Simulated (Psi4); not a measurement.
# TPSSh/def2-SVP (core potential) run of SnHCl3O (SMILES [OH][Sn]([Cl])([Cl])[Cl])

What is the vertical ionisation energy of SnHCl3O at TPSSh/def2-SVP (core potential)? 

The results are computed with Psi4 1.11.

1 further run of the same task is left out (it didn't finish).

### 1 The molecule

The species is SnHCl3O (6 atoms), meant as a singlet with charge 0. As SMILES, `[OH][Sn]([Cl])([Cl])[Cl]`. The coordinates come from a PBE0-D4/def2-TZVP relaxation.

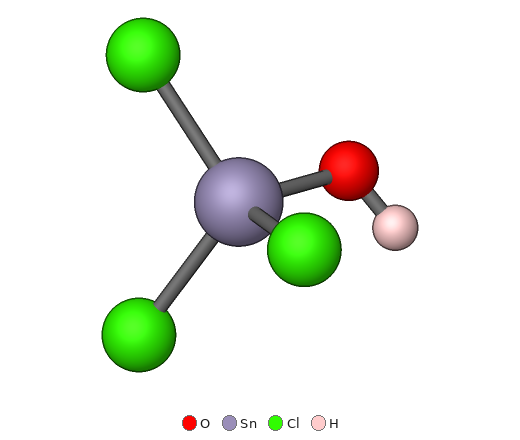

The structure, seen from a chosen angle (oxygen red, tin purple, chlorine green, hydrogen pink).

### 2 Energy and forces at TPSSh/def2-SVP (core potential)

The input, input.in:

```
memory 1.6 GB

molecule mol {
  O
  Sn 1 r2
  Cl 2 r3 1 a3
  Cl 2 r4 1 a4 3 d4
  Cl 2 r5 1 a5 3 d5
  H 1 r6 2 a6 3 d6

  r2 = 1.931727
  r3 = 2.280796
  a3 = 106.30677
  r4 = 2.295615
  a4 = 110.66232
  d4 = 120.0071
  r5 = 2.295803
  a5 = 110.58422
  d5 = -120.10414
  r6 = 0.962187
  a6 = 113.187
  d6 = 178.51219
  symmetry c1
}

set {
  reference            rks
  puream               true
  e_convergence        1e-09
  d_convergence        1e-08
  scf_type             pk
  dft_radial_points    99
  dft_spherical_points 590
}

e_tot, wfn = gradient("tpssh/def2-SVP", return_wfn=True)
oeprop(wfn, "WIBERG_LOWDIN_INDICES", "LOWDIN_CHARGES", "MULLIKEN_CHARGES", title="TPSSH")
```

Run with:

```
psi4 -n 1 input.in input.out
```

input.out:

```text
[...]
    !!!  WARNING: ECP capability is in beta. Please check occupations closely.  !!!
[...]
  Running in c1 symmetry.
[...]
  Nuclear repulsion =  508.647764339804212
[...]
  Multiplicity = 1
[...]
  Nalpha       = 41
  Nbeta        = 41
[...]
    Number of basis functions: 99
[...]
   @RKS iter   1: -1670.09863829567985   -1.09474e+00   7.80620e-03 DIIS/ADIIS
[...]
   @RKS iter  12: -1670.33993392830735   -2.95586e-12   8.46622e-09 DIIS
[...]
    Orbital Energies [Eh]
    ---------------------
    Doubly Occupied:
       1A   -101.372579     2A   -101.370385     3A   -101.370271
       4A    -19.094404     5A     -9.398959     6A     -9.396633
       7A     -9.396526     8A     -7.153045     9A     -7.150498
      10A     -7.150396    11A     -7.144897    12A     -7.144874
      13A     -7.142774    14A     -7.142667    15A     -7.142626
      16A     -7.142518    17A     -5.111919    18A     -3.467440
      19A     -3.466762    20A     -3.464479    21A     -1.089220
      22A     -1.079150    23A     -1.078778    24A     -1.071470
      25A     -1.070679    26A     -0.959700    27A     -0.823116
      28A     -0.800784    29A     -0.798729    30A     -0.537633
      31A     -0.463596    32A     -0.399407    33A     -0.398880
      34A     -0.365398    35A     -0.335520    36A     -0.335184
[...]
  @RKS Final Energy: -1670.33993392830735
   => Energetics <=
    Nuclear Repulsion Energy =            508.6477643398042119
    One-Electron Energy =               -3400.3074622367303164
    Two-Electron Energy =                1322.3562492913056303
    DFT Exchange-Correlation Energy =    -101.0364853226869712
    Empirical Dispersion Energy =           0.0000000000000000
    VV10 Nonlocal Energy =                  0.0000000000000000
    Total Energy =                      -1670.3399339283073459
[...]
 Multipole Moments:
 ------------------------------------------------------------------------------------
     Multipole            Electronic (a.u.)      Nuclear  (a.u.)        Total (a.u.)
 ------------------------------------------------------------------------------------
 L = 1.  Multiply by 2.5417464519 to convert [e a0] to [Debye]
 Dipole X            :          0.0084121           -0.0216057           -0.0131936
 Dipole Y            :         -0.2530746            0.7418391            0.4887645
 Dipole Z            :        -10.0404442            9.6585684           -0.3818758
 Magnitude           :                                                    0.6203982
[...]
  -Total Gradient:
     Atom            X                  Y                   Z
    ------   -----------------  -----------------  -----------------
       1       -0.000232891954     0.009706003301     0.013679707221
       2        0.000005612147    -0.001764696110    -0.003230564417
       3       -0.000006457247     0.013873347265    -0.004000899403
       4       -0.011104154478    -0.006336506837    -0.005063661112
       5        0.011090259086    -0.006334125956    -0.005046388204
       6        0.000232020026    -0.009181155387     0.003695499487
[...]
  Mulliken Charges: (a.u.)
   Center  Symbol    Alpha    Beta     Spin     Total
       1     O     4.21827  4.21827  0.00000 -0.43654
       2    SN    10.53472 10.53472  0.00000  0.93056
       3    CL     8.61183  8.61183  0.00000 -0.22367
       4    CL     8.61996  8.61996  0.00000 -0.23992
       5    CL     8.62034  8.62034  0.00000 -0.24068
       6     H     0.39488  0.39488  0.00000  0.21024
   Total alpha = 41.00000, Total beta = 41.00000, Total charge =  0.00000
  Lowdin Charges: (a.u.)
   Center  Symbol    Alpha    Beta     Spin     Total
[...]
```

It took 28 s on 1 thread of Intel Xeon 6975P-C (Granite Rapids), shared host; peak memory 0.79 GiB.

### 3 The doublet cation: a single-point energy at UTPSSh/def2-SVP (core potential)

The input, cl3hosn.inp:

```
memory 1600 MB

molecule geom {
  1 2
  O     -0.674300     0.477500     1.363600
  Sn     0.251900    -0.201000    -0.189900
  Cl     1.931200    -1.529700     0.595300
  Cl    -1.175400    -1.411300    -1.519500
  Cl     1.105000     1.525900    -1.439200
  H     -1.396100     1.074500     1.143600
  units angstrom
  symmetry c1
}

set {
  reference            uks
  puream               true
  e_convergence        1e-09
  d_convergence        1e-08
  scf_type             pk
  dft_radial_points    99
  dft_spherical_points 590
  maxiter              100
}

E, wfn = energy("tpssh/def2-SVP", return_wfn=True)
oeprop(wfn, "MULLIKEN_CHARGES", "DIPOLE", "LOWDIN_CHARGES")
```

Run with:

```
psi4 -n 1 cl3hosn.inp cl3hosn.out
```

cl3hosn.out:

```text
[...]
    !!!  WARNING: ECP capability is in beta. Please check occupations closely.  !!!
[...]
  Running in c1 symmetry.
[...]
  Nuclear repulsion =  508.647711141411605
[...]
  Multiplicity = 2
[...]
  Nalpha       = 41
  Nbeta        = 40
[...]
    Number of basis functions: 99
[...]
   @UKS iter   1: -1669.68761021956834   -6.37192e-01   7.64989e-03 DIIS/ADIIS
[...]
   @UKS iter  34: -1669.93178001950969   -9.32232e-12   9.84452e-09 DIIS
[...]
   @S^2 Observed:                7.535761613E-01
[...]
    Orbital Energies [Eh]
    ---------------------
    Alpha Occupied:
       1A   -101.594698     2A   -101.594064     3A   -101.594020
       4A    -19.346933     5A     -9.619943     6A     -9.619402
       7A     -9.619308     8A     -7.372687     9A     -7.372418
      10A     -7.372089    11A     -7.370233    12A     -7.369515
      13A     -7.369346    14A     -7.364129    15A     -7.363563
      16A     -7.363521    17A     -5.322675    18A     -3.677781
      19A     -3.677345    20A     -3.676167    21A     -1.306890
      22A     -1.289917    23A     -1.289513    24A     -1.282348
      25A     -1.282097    26A     -1.199903    27A     -1.039223
      28A     -1.016316    29A     -1.015769    30A     -0.758600
      31A     -0.682133    32A     -0.614099    33A     -0.609249
      34A     -0.585924    35A     -0.573302    36A     -0.551296
[...]
  @UKS Final Energy: -1669.93178001950969
   => Energetics <=
    Nuclear Repulsion Energy =            508.6477111414116052
    One-Electron Energy =               -3382.5103875569557204
    Two-Electron Energy =                1304.6107763426282418
    DFT Exchange-Correlation Energy =    -100.6798799465936867
    Empirical Dispersion Energy =           0.0000000000000000
    VV10 Nonlocal Energy =                  0.0000000000000000
    Total Energy =                      -1669.9317800195096879
[...]
 Multipole Moments:
 ------------------------------------------------------------------------------------
     Multipole            Electronic (a.u.)      Nuclear  (a.u.)        Total (a.u.)
 ------------------------------------------------------------------------------------
 L = 1.  Multiply by 2.5417464519 to convert [e a0] to [Debye]
 Dipole X            :         -4.8119378            4.1792017           -0.6327362
 Dipole Y            :          3.4995608           -3.0013745            0.4981863
 Dipole Z            :          8.3288495           -8.2076015            0.1212480
 Magnitude           :                                                    0.8143990
[...]
  Mulliken Charges: (a.u.)
   Center  Symbol    Alpha    Beta     Spin     Total
       1     O     4.30157  3.96034  0.34123 -0.26191
       2    SN    10.47044 10.54445 -0.07401  0.98510
       3    CL     8.61359  8.37160  0.24199  0.01482
       4    CL     8.62402  8.37287  0.25115  0.00312
       5    CL     8.62310  8.37638  0.24672  0.00053
       6     H     0.36729  0.37437 -0.00709  0.25834
   Total alpha = 41.00000, Total beta = 40.00000, Total charge =  1.00000
  Lowdin Charges: (a.u.)
   Center  Symbol    Alpha    Beta     Spin     Total
[...]
```

Run time: 77 s. Hardware: 1 thread of Intel Xeon 6975P-C (Granite Rapids), shared host; peak memory 0.79 GiB.

### 4 What came out

At TPSSh/def2-SVP (core potential):

```
                                          quantity           value
                     singlet SnHCl3O: total energy  -1670.33993 Eh
                    singlet SnHCl3O: dipole moment          1.58 D
                      singlet SnHCl3O: HOMO energy        -8.59 eV
                      singlet SnHCl3O: LUMO energy        -3.13 eV
                    singlet SnHCl3O: HOMO–LUMO gap         5.46 eV
         singlet SnHCl3O: largest force on an atom      0.863 eV/Å
                      doublet cation: total energy  -1669.93178 Eh
doublet cation: HOMO energy (highest over α and β)       -14.09 eV
 doublet cation: LUMO energy (lowest over α and β)       -13.55 eV
                              doublet cation: ⟨S²⟩           0.754
vertical ionisation energy (to the doublet cation)       11.106 eV
```

**Reading.** Removing an electron at fixed nuclei costs 11.11 eV (1072 kJ/mol). The largest force (singlet SnHCl3O) is 0.86 eV/Å: the shape isn't a stationary point for this species at this level. −ε(HOMO) before ionisation, 8.59 eV, is 2.51 eV below this ionisation energy. Mulliken charges (singlet SnHCl3O) run from -0.44 on O1 to +0.93 on Sn2; they depend strongly on the basis.
